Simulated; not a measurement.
**Tetragonal SnO monolayer in a perpendicular field**

What dipole does a perpendicular field induce in the tetragonal SnO monolayer, and does the gap follow? A positive field points along +c.

Calculated with an electronic-structure code; plane-wave DFT, PBE-D3(BJ), built-in PAW.

### Step 1. The structure

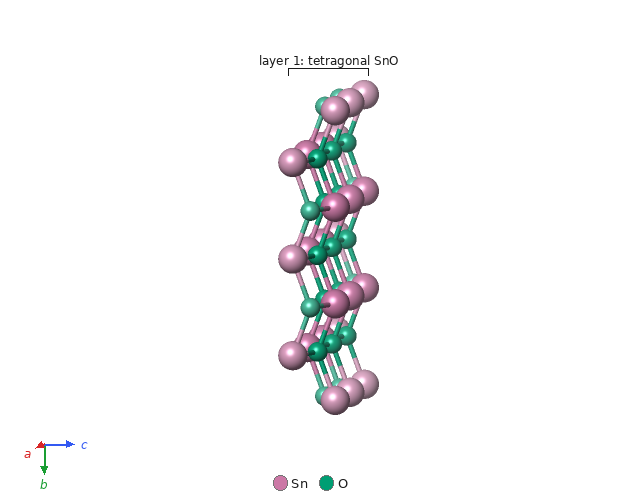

The starting structure, seen from the side, with the c axis across the page (tin pink, oxygen teal). 2×2×1 cells are drawn. Some periodic images of atoms are drawn too.

The cell holds 4 atoms: 2 Sn and 2 O. Cell: a = 3.850 Å, b = 3.850 Å, c = 33.814 Å, α = 90.0°, β = 90.0°, γ = 90.0°. Vacuum lies along c.

### Step 2. Relaxation

The starting cell is a guess, so the in-plane lattice and the atoms are relaxed first, with the slab cut off from its images along the normal.

The input, input.yaml:

```yaml
crystal:
  lattice:
    - [3.85, 0.0, 0.0]
    - [0.0, 3.85, 0.0]
    - [0.0, 0.0, 33.8142135623]
  atoms:
    - { symbol: Sn, position: [0.5, 0.0, 0.4790884747] }
    - { symbol: O, position: [0.0, 0.0, 0.5] }
    - { symbol: O, position: [0.5, 0.5, 0.5] }
    - { symbol: Sn, position: [0.0, 0.5, 0.5209115253] }
  periodic: [true, true, false]
kpoints:
  mp_grid: { grid: [8, 8, 1] }
hamiltonian:
  xc: pbe
  dispersion: d3bj
scf:
  occupations: { method: fermi_dirac, width: 0.05 }
  convergence: { dr2_threshold: 1.0e-09 }
relax:
  f_tol: 0.004
  max_steps: 90
  cell: {}
output:
  write_potential: true
  write_density: true
  volumetric_format: npy
```

The run is started by

```sh
$ dft run input.yaml --threads 2 --pin off --max-ram 3072MiB --backend cpu --events-out ev --progress --plain --runs-dir out
```

Numbers of over 12 decimals in the logs are rounded to 6 here.

Log:

```text
Warning: relax.cell: scf.convergence.dr2_threshold = 1e-9 eV is looser than the 3.07020944278e-10 eV advised for a relaxation that steers and ends on the stress (1e-10 eV for each atom of the cell: 4, times the square of relax.cell.stress_2d_tol = 0.05 N/m over 11.4 Å (the atoms' height at the walk's start and 5 Å past either face), 4.381e-2 GPa, over a crystal's default 0.05). What an SCF threshold leaves in a stress goes as its square root, and in the free energy as the threshold itself, and one threshold admits the most on a small cell: [figures from the program's tests cut] Set scf.convergence.dr2_threshold to 3.07020944278e-10 eV or tighter. [rest of the remark cut]
Engine: dft, x86_64-unknown-linux-gnu
Pseudopotentials: kind: paw
Pseudopotential: Sn, paw, valence charge 14, recommended cutoff 420 eV (normal), Sn.paw
Pseudopotential: O, paw, valence charge 6, recommended cutoff 420 eV (normal), O.paw
Functional definition: PBE
  parameter kappa = 0.804
  parameter beta = 0.066725
  exchange = pbe_x(kappa = kappa, mu = beta*pi^2/3)
  correlation = pbe_c(beta = beta)
Crystal: 4 atoms, lattice volume = 501.211 Å³
Basis set: ecut = 420 eV, 9841 PW (Γ), exchange–correlation on 54×54×480 points (8 copies of the dense FFT grid, shifted against one another)
Bands: 24, of which v1, the nominal top of the filled ones, is band 20 counted from 1 (19 counted from 0)
Symmetry: 16 space group operations
Space group: P4/nmm (ITA 129), of the structure as read, at distance tolerance 7.9e-5 Å
k-points: 15 of 64
Non-local potential: Sn, projectors of the file, l = 0: 2, l = 1: 2, l = 2: 2, l = 3: 2
Non-local potential: O, projectors of the file, l = 0: 2, l = 1: 2, l = 2: 1
PAW form: soft (Blöchl's): semilocal exchange-correlation on the pseudo side does not see the compensation charge
PAW one-centre angular grid: Sn, 590 points (default); XC on 64 Gauss nodes
PAW one-centre angular grid: O, 110 points (default); XC on 64 Gauss nodes
Initial density: superposition of atomic densities (neutral atoms: chi_scale 0, normalization atom), corrected by the library's trained network
Initial wavefunctions: pseudopotential atomic-orbital guess
Functional: x = pbe(κ = 0.804, μ = 0.219515), c = pbe(β = 0.066725)
SCF iter   1: F=—  HF=-13179.996861 eV  |F-HF|=—  |Δ(HF+E_count)|=         —  Δρ=3.48e-3  dr2=5.42e-2  ethr=1.77e-3  ⟨swp⟩=11.9  Hψ=2724  notcnv=0
preconditioner: auto → Resta (q_TF=auto, 1.790 Å⁻¹)  ε∞=1.3  [insulator: Δε(μ)=1.015 eV  Ē_g=18.739 eV  σ=0.050 eV  W_gap=1.00  n_scr=46 (ndim 8)  ℏωp=10.5 eV  f_vac=0.821  D(μ)=0.00/eV (n_scr^D=0)  ε∞_Penn≈1.3  vacuum switching on, ρ_ref=2.5e-2 e/Å³]
SCF iter   2: F=—  HF=-13180.006216 eV  |F-HF|=—  |Δ(HF+E_count)|=   9.35e-3  Δρ=1.74e-3  dr2=1.17e-2  ethr=1.35e-4  ⟨swp⟩=4.1  Hψ=984  notcnv=0
SCF iter   3: F=—  HF=-13180.013299 eV  |F-HF|=—  |Δ(HF+E_count)|=   7.08e-3  Δρ=9.98e-4  dr2=4.10e-3  ethr=2.92e-5  ⟨swp⟩=3.6  Hψ=885  notcnv=0
SCF iter   4: F=—  HF=-13180.017277 eV  |F-HF|=—  |Δ(HF+E_count)|=   3.98e-3  Δρ=2.97e-4  dr2=4.30e-4  ethr=1.03e-5  ⟨swp⟩=4.1  Hψ=742  notcnv=0
SCF iter   5: F=—  HF=-13180.017493 eV  |F-HF|=—  |Δ(HF+E_count)|=   2.16e-4  Δρ=5.89e-5  dr2=1.22e-5  ethr=1.08e-6  ⟨swp⟩=3.7  Hψ=940  notcnv=0
SCF iter   6: F=—  HF=-13180.017462 eV  |F-HF|=—  |Δ(HF+E_count)|=   3.05e-5  Δρ=1.51e-5  dr2=5.56e-7  ethr=3.05e-8  ⟨swp⟩=3.3  Hψ=773  notcnv=0
SCF iter   7: F=—  HF=-13180.017309 eV  |F-HF|=—  |Δ(HF+E_count)|=   1.53e-4  Δρ=2.08e-6  dr2=1.94e-8  ethr=1.39e-9  ⟨swp⟩=3.5  Hψ=837  notcnv=0
SCF iter   8: F=-13180.017309 eV  HF=-13180.017309 eV  |F-HF|=1.09e-11  |Δ(HF+E_count)|=   1.78e-7  Δρ=3.73e-7  dr2=7.35e-10  ethr=2.50e-12  ⟨swp⟩=12.1  Hψ=3703  notcnv=0
SCF 1 converged in 8 iterations: F = -13180.017309 eV  dr2 = 7.35e-10
  greatest PAW one-centre occupation: 0.996 electrons in one spin orbital (limit 2), on the Sn atom at site 3 (counted from 0), in its partial waves of l = 2
relax step   1: F+E_penalty+E_count = -13180.01730917 eV  Δ(F+E_penalty+E_count) = +0.000e0 eV  max|allowed force component| = 7.603e0 eV/Å  Δτ_max = 0.0000 Å  P = +22.712 N/m  Ω = 501.211 Å³  fix = [c, alpha, beta]  reactions: c +0.000 N/m  (8 SCF iters, accepted)
Crystal: 4 atoms, lattice volume = 509.118 Å³
Basis set: ecut = 420 eV, 10009 PW (Γ), exchange–correlation on 54×54×480 points (8 copies of the dense FFT grid, shifted against one another)
Initial density: handed on by an earlier stage of this run
Initial wavefunctions: those handed on with the density
iter 1 solved again at ethr=2.86e-4 eV; its pass at ethr=3.10e-3 eV (dr2=1.14e-1 eV) is discarded
SCF iter   1: F=—  HF=-13182.641467 eV  |F-HF|=—  |Δ(HF+E_count)|=         —  Δρ=5.92e-3  dr2=1.14e-1  ethr=2.86e-4  ⟨swp⟩=2.4  Hψ=3115  notcnv=0
preconditioner: auto → Resta (q_TF=auto, 1.786 Å⁻¹)  ε∞=1.3  [insulator: Δε(μ)=1.540 eV  Ē_g=18.244 eV  σ=0.050 eV  W_gap=1.00  n_scr=54 (ndim 8)  ℏωp=10.4 eV  f_vac=0.816  D(μ)=0.00/eV (n_scr^D=0)  ε∞_Penn≈1.3  vacuum switching on, ρ_ref=2.4e-2 e/Å³]
SCF iter   2: F=—  HF=-13182.618238 eV  |F-HF|=—  |Δ(HF+E_count)|=   2.32e-2  Δρ=2.86e-3  dr2=2.13e-2  ethr=2.85e-4  ⟨swp⟩=2.8  Hψ=667  notcnv=0
SCF iter   3: F=—  HF=-13182.617641 eV  |F-HF|=—  |Δ(HF+E_count)|=   5.97e-4  Δρ=5.72e-4  dr2=1.35e-3  ethr=5.33e-5  ⟨swp⟩=2.9  Hψ=803  notcnv=0
SCF iter   4: F=—  HF=-13182.617596 eV  |F-HF|=—  |Δ(HF+E_count)|=   4.51e-5  Δρ=2.37e-4  dr2=1.91e-4  ethr=3.38e-6  ⟨swp⟩=3.2  Hψ=819  notcnv=0
SCF iter   5: F=—  HF=-13182.617590 eV  |F-HF|=—  |Δ(HF+E_count)|=   6.41e-6  Δρ=9.27e-5  dr2=5.83e-5  ethr=4.78e-7  ⟨swp⟩=2.9  Hψ=681  notcnv=0
SCF iter   6: F=—  HF=-13182.617538 eV  |F-HF|=—  |Δ(HF+E_count)|=   5.12e-5  Δρ=2.40e-5  dr2=3.09e-6  ethr=1.46e-7  ⟨swp⟩=3.3  Hψ=696  notcnv=0
SCF iter   7: F=—  HF=-13182.617386 eV  |F-HF|=—  |Δ(HF+E_count)|=   1.53e-4  Δρ=5.62e-6  dr2=1.40e-7  ethr=7.72e-9  ⟨swp⟩=3.7  Hψ=856  notcnv=0
SCF iter   8: F=—  HF=-13182.617386 eV  |F-HF|=—  |Δ(HF+E_count)|=   1.66e-7  Δρ=1.14e-6  dr2=4.68e-9  ethr=3.50e-10  ⟨swp⟩=3.3  Hψ=797  notcnv=0
SCF iter   9: F=-13182.617386 eV  HF=-13182.617386 eV  |F-HF|=9.28e-11  |Δ(HF+E_count)|=   9.57e-9  Δρ=1.35e-7  dr2=8.28e-11  ethr=2.50e-12  ⟨swp⟩=12.0  Hψ=3076  notcnv=0
SCF 2 converged in 9 iterations: F = -13182.617386 eV  dr2 = 8.28e-11
  greatest PAW one-centre occupation: 0.994 electrons in one spin orbital (limit 2), on the Sn atom at site 3 (counted from 0), in its partial waves of l = 2
[...]
SCF iter   4: F=—  HF=-13183.714456 eV  |F-HF|=—  |Δ(HF+E_count)|=   5.09e-3  Δρ=4.86e-4  dr2=7.69e-4  ethr=7.38e-5  ⟨swp⟩=2.1  Hψ=527  notcnv=0
SCF iter   5: F=—  HF=-13183.714823 eV  |F-HF|=—  |Δ(HF+E_count)|=   3.67e-4  Δρ=1.36e-4  dr2=6.12e-5  ethr=1.92e-6  ⟨swp⟩=3.0  Hψ=746  notcnv=0
SCF iter   6: F=—  HF=-13183.714811 eV  |F-HF|=—  |Δ(HF+E_count)|=   1.26e-5  Δρ=3.22e-5  dr2=4.51e-6  ethr=1.53e-7  ⟨swp⟩=2.9  Hψ=785  notcnv=0
SCF iter   7: F=—  HF=-13183.714807 eV  |F-HF|=—  |Δ(HF+E_count)|=   3.97e-6  Δρ=5.79e-6  dr2=2.22e-7  ethr=1.13e-8  ⟨swp⟩=2.7  Hψ=823  notcnv=0
SCF iter   8: F=—  HF=-13183.714659 eV  |F-HF|=—  |Δ(HF+E_count)|=   1.48e-4  Δρ=2.04e-6  dr2=1.49e-8  ethr=5.56e-10  ⟨swp⟩=3.0  Hψ=772  notcnv=0
SCF iter   9: F=—  HF=-13183.714659 eV  |F-HF|=—  |Δ(HF+E_count)|=   9.12e-9  Δρ=6.57e-7  dr2=1.80e-9  ethr=3.73e-11  ⟨swp⟩=3.2  Hψ=785  notcnv=0
SCF iter  10: F=-13183.714659 eV  HF=-13183.714659 eV  |F-HF|=1.46e-11  |Δ(HF+E_count)|=  6.22e-10  Δρ=5.91e-8  dr2=1.12e-11  ethr=2.50e-12  ⟨swp⟩=11.2  Hψ=2761  notcnv=0
SCF 3 converged in 10 iterations: F = -13183.714659 eV  dr2 = 1.12e-11
relax step   3: F+E_penalty+E_count = -13183.71465876 eV  Δ(F+E_penalty+E_count) = -1.097e0 eV  max|allowed force component| = 1.211e0 eV/Å  Δτ_max = 0.1946 Å  P = +0.932 N/m  Ω = 506.373 Å³  energy of the carried Pulay correction = -2.043e-3 eV  fix = [c, alpha, beta]  reactions: c +0.000 N/m  (10 SCF iters, accepted)
[...]
relax step   4: F+E_penalty+E_count = -13183.79912973 eV  Δ(F+E_penalty+E_count) = -8.447e-2 eV  max|allowed force component| = 4.777e-1 eV/Å  Δτ_max = 0.1084 Å  P = -0.845 N/m  Ω = 496.907 Å³  energy of the carried Pulay correction = +1.720e-3 eV  fix = [c, alpha, beta]  reactions: c +0.000 N/m  (9 SCF iters, accepted)
[...]
relax step   5: F+E_penalty+E_count = -13183.81149621 eV  Δ(F+E_penalty+E_count) = -1.237e-2 eV  max|allowed force component| = 1.896e-2 eV/Å  Δτ_max = 0.0270 Å  P = -0.314 N/m  Ω = 497.644 Å³  energy of the carried Pulay correction = +1.424e-3 eV  fix = [c, alpha, beta]  reactions: c +0.000 N/m  (8 SCF iters, accepted)
[...]
relax step   6: F+E_penalty+E_count = -13183.81269776 eV  Δ(F+E_penalty+E_count) = -1.202e-3 eV  max|allowed force component| = 3.077e-3 eV/Å  Δτ_max = 0.0009 Å  P = -0.183 N/m  Ω = 496.225 Å³  energy of the carried Pulay correction = +1.994e-3 eV  fix = [c, alpha, beta]  reactions: c +0.000 N/m  (6 SCF iters, accepted)
[...]
relax step   7: F+E_penalty+E_count = -13183.81399718 eV  Δ(F+E_penalty+E_count) = -1.299e-3 eV  max|allowed force component| = 5.184e-4 eV/Å  Δτ_max = 0.0026 Å  P = +0.003 N/m  Ω = 493.932 Å³  energy of the carried Pulay correction = +2.918e-3 eV  fix = [c, alpha, beta]  reactions: c +0.000 N/m  (7 SCF iters, accepted)
Initial wavefunctions: pseudopotential atomic-orbital guess (no wavefunctions were taken with the density)
iter 1 solved again at ethr=7.71e-7 eV; its pass at ethr=3.10e-3 eV (dr2=3.09e-4 eV) is discarded
SCF iter   1: F=—  HF=-13183.811406 eV  |F-HF|=—  |Δ(HF+E_count)|=         —  Δρ=3.82e-5  dr2=1.12e-6  ethr=7.71e-7  ⟨swp⟩=5.3  Hψ=3579  notcnv=0
preconditioner: auto → Resta (q_TF=auto, 1.795 Å⁻¹)  ε∞=1.4  [insulator: Δε(μ)=3.053 eV  Ē_g=17.576 eV  σ=0.050 eV  W_gap=1.00  n_scr=46 (ndim 8)  ℏωp=10.6 eV  f_vac=0.801  D(μ)=0.00/eV (n_scr^D=0)  ε∞_Penn≈1.4  vacuum switching on, ρ_ref=2.2e-2 e/Å³]
SCF iter   2: F=—  HF=-13183.811217 eV  |F-HF|=—  |Δ(HF+E_count)|=   1.89e-4  Δρ=1.94e-5  dr2=8.70e-7  ethr=2.80e-9  ⟨swp⟩=3.2  Hψ=909  notcnv=0
SCF iter   3: F=—  HF=-13183.811217 eV  |F-HF|=—  |Δ(HF+E_count)|=   3.14e-7  Δρ=1.23e-5  dr2=2.91e-7  ethr=2.18e-9  ⟨swp⟩=2.3  Hψ=538  notcnv=0
SCF iter   4: F=—  HF=-13183.811217 eV  |F-HF|=—  |Δ(HF+E_count)|=   1.29e-7  Δρ=1.33e-6  dr2=2.53e-9  ethr=7.28e-10  ⟨swp⟩=2.4  Hψ=514  notcnv=0
SCF iter   5: F=-13183.811217 eV  HF=-13183.811217 eV  |F-HF|=2.47e-10  |Δ(HF+E_count)|=   3.70e-9  Δρ=5.15e-7  dr2=4.80e-10  ethr=2.50e-12  ⟨swp⟩=16.3  Hψ=3260  notcnv=0
SCF 8 converged in 5 iterations: F = -13183.811217 eV  dr2 = 4.80e-10
relax step   8: F+E_penalty+E_count = -13183.81121742 eV  Δ(F+E_penalty+E_count) = +2.780e-3 eV  max|allowed force component| = 1.261e-3 eV/Å  Δτ_max = 0.0000 Å  P = -0.026 N/m  Ω = 493.932 Å³  fix = [c, alpha, beta]  reactions: c +0.000 N/m  stress off target by 2.60e-2 N/m on what of the cell is left free  SCF on the basis re-selected at this cell (its energy is not comparable with the rows above)  (5 SCF iters)
basis re-selected at this cell: Δ(F+E_penalty+E_count) = +2.780e-3 eV, ΔP = -0.029 N/m vs the last step (what re-selecting the basis moved, of the pressure what is left beyond the Pulay correction that the steps carried, after the strain that the cell walked since its last selection, with what the two solves' SCF thresholds leave and, on support functions, any second-order correction that the steps lacked; it is no m [...]
WARN: The output density's exchange-correlation potential varies sharply where the density is thin. Do not read a vacuum level from v_tot or v_xc, or from such a field of the output density. On a cell that repeats whose density bears no net charge and no dipole along the vacuum's axis use v_es (v_loc + v_h of the components); under efield.dipole_correction with no amplitude use v_es + v_field, which holds any externa [...]
SCF converged after 5 iterations
Free energy (F): -13183.811217 eV
Harris-Foulkes:  -13183.811217 eV  (|F-HF|=2.47e-10)
Internal energy: -13183.811217 eV  (E = F + TS)
E sigma→0 (E₀):  -13183.811217 eV
Fermi energy:    -3.849793 eV
--- Per-component energies (eV) ---
  E_band       = -741.525435
  E_kinetic    = 722.249321
  E_local      = -73946.157264  (includes V_loc(G=0)·N_el)
  E_nonlocal   = 31.715968
  E_hartree    = 36804.976056
  E_xc         = -912.393113
  E_vxc        = -379.574674  (∫ρ·V_xc dr)
  E_paw        = -8587.524046  (= ΣΔE_a)
  E_vpaw       = -779.715038  (= ΣTr[D̂ρ^β])
  E_aug_tail   = 0.004809  (compensation charges beyond the density's cutoff)
  E_ewald      = 32703.864965
  E_disp       = -0.547912  (pairwise vdW)
  E_smearing   = -0.000000  (= −TS)
  E_closure    = 0.000000  (closes the sum)
  Σ components = -13183.811217   (vs F -13183.811217, Δ=0.00e0)
--- Forces (eV/Å), atoms counted from 1 ---
  atom   1  Sn     0.00000000     0.00000000    -0.00126060
  atom   2  O     -0.00000000     0.00000000     0.00000000
  atom   3  O     -0.00000000     0.00000000     0.00000000
  atom   4  Sn     0.00000000     0.00000000     0.00126060
  max |Σ_I F_I| component: 1.11e-16 eV/Å
--- 2D stress c σ (N/m, compression-positive) ---
       -0.026025       0.000000       0.000000
        0.000000      -0.026025       0.000000
        0.000000       0.000000       0.000000
  P = ½ c Tr σ = -0.0260 N/m
--- Band table (eV; the first three rows and the last of 15) ---
  k-point 0: bands = [... 16 lower, -7.4578, -7.0531, -7.0531, -5.4481, -2.2813, -2.1953, -0.1854, -0.0740]
  k-point 1: bands = [... 16 lower, -7.6388, -7.1894, -7.0167, -5.4278, -1.9248, -1.8875, -0.4432, -0.0133]
  k-point 2: bands = [... 16 lower, -7.9585, -7.5645, -6.8861, -5.4106, -1.3833, -1.3300 (-1.3300°), -1.0980, -0.0986]
  k-point 14: bands = [... 16 lower, -6.4083, -6.4083, -6.0758, -6.0758, -2.2764, -2.2764, -0.1676, -0.1676]
  ° read free of the cell's end (the report's vacuum.weakly_bound_levels)
--- Relaxed structure (7 steps of the walk, 7 accepted, 1 SCFs on fresh bases) ---
  F+E_penalty+E_count = -13183.81121742 eV   max|allowed force component| = 1.261e-3 eV/Å   (the final SCF, on the basis selected at the relaxed cell)
  cell:  # Å, volume = 493.9322 Å³
    - [3.821941, 0, 0.0]
    - [0, 3.821941, 0.0]
    - [0.0, 0.0, 33.8142135623]
  atoms:
    - { symbol: Sn, position: [0.5, 0, 0.465059] }
    - { symbol: O, position: [0, 0, 0.5] }
    - { symbol: O, position: [0.5, 0.5, 0.5] }
    - { symbol: Sn, position: [0, 0.5, 0.534941] }
```

Wall time 2.7 min (2 threads of Intel Xeon at 2.50GHz (Skylake/Cascade Lake), shared host); peak memory 0.72 GiB.

Relaxation path:

| step | energy less that of the first step (eV) | largest force component (eV/Å) | volume (Å³) |
| --- | --- | --- | --- |
| 1 | 0.0000 | 7.6028 | 501.21 |
| 2 | -2.6001 | 4.4698 | 509.12 |
| 3 | -3.6973 | 1.2114 | 506.37 |
| 4 | -3.7818 | 0.4777 | 496.91 |
| 5 | -3.7942 | 0.0190 | 497.64 |
| 6 | -3.7954 | 0.0031 | 496.22 |
| 7 | -3.7967 | 0.0005 | 493.93 |
| 8* | -3.7939 | 0.0013 | 493.93 |

Relaxation steps marked * repeat the geometry before them on a plane-wave basis chosen anew for their cell, so energy and pressure can jump there.

The run keeps the 16 symmetry operations that it works with, so distortions that break them were not tested.

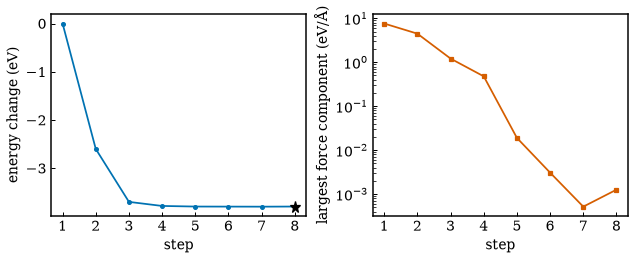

Energy and largest force along the relaxation. Stars mark steps on a basis chosen anew.

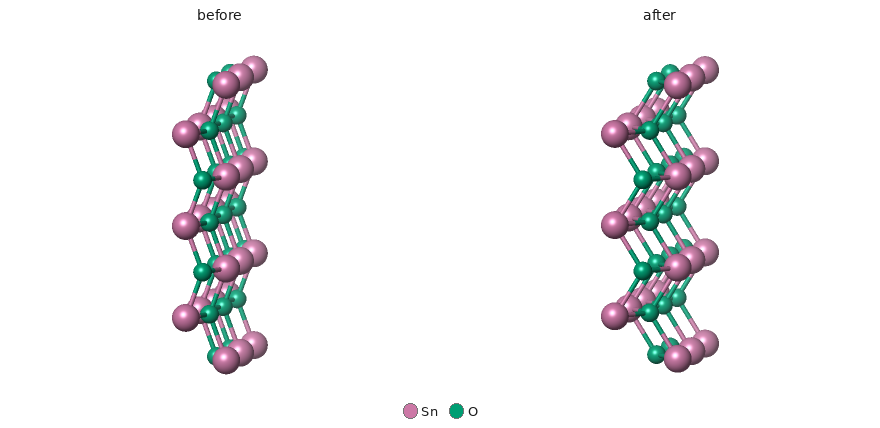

Before and after, at one scale.

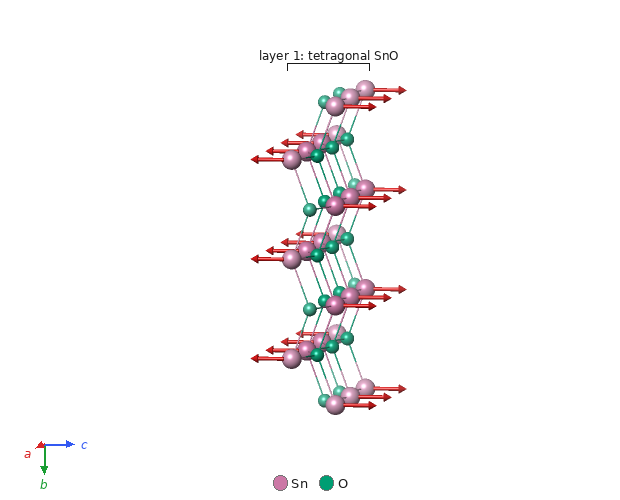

Displacements in the relaxation, exaggerated, measured against the changing cell; the longest in the cell stands for 0.47 Å. 2×2×1 cells are drawn. Some periodic images of atoms are drawn too.

| cell as run | before | after | change |
| --- | --- | --- | --- |
| a (Å) | 3.850 | 3.822 | -0.7 % |
| b (Å) | 3.850 | 3.822 | -0.7 % |

The atoms that moved most (Å, along periodic axes as changes of fractional coordinates times the final cell, across vacuum about the mean position):

| atom | dx | dy | dz | length |
| --- | --- | --- | --- | --- |
| Sn1 | 0.000 | 0.000 | -0.474 | 0.474 |
| Sn4 | 0.000 | 0.000 | 0.474 | 0.474 |

Final coordinates:

```xyz
4
Lattice="3.8219 0.0000 0.0000 0.0000 3.8219 0.0000 0.0000 0.0000 33.8142" Properties=species:S:1:pos:R:3
Sn    1.9110    0.0000   15.7256
O     0.0000    0.0000   16.9071
O     1.9110    1.9110   16.9071
Sn    0.0000    1.9110   18.0886
```

This step gave:

- gap on the k-mesh: 3.053 eV

The lattice constant a goes from 3.850 to 3.822 Å.

(Part 1 of 2 ends here.)

[Logs are printed without paths, hosts, clocks, repeated set-up lines and the standing remarks that a program may print on its own settings, such as how far it seeks lower states.]

[Hosts, paths, dates, database ids (printed as entryN), source tags and the programs' standing remarks are cut or masked in the printed files.]

[Maps of the electrostatic potential energy from the program leave out the sawtooth potential of an applied field or a dipole correction, so their vacuum need not be flat; planar profiles and work functions include it.]
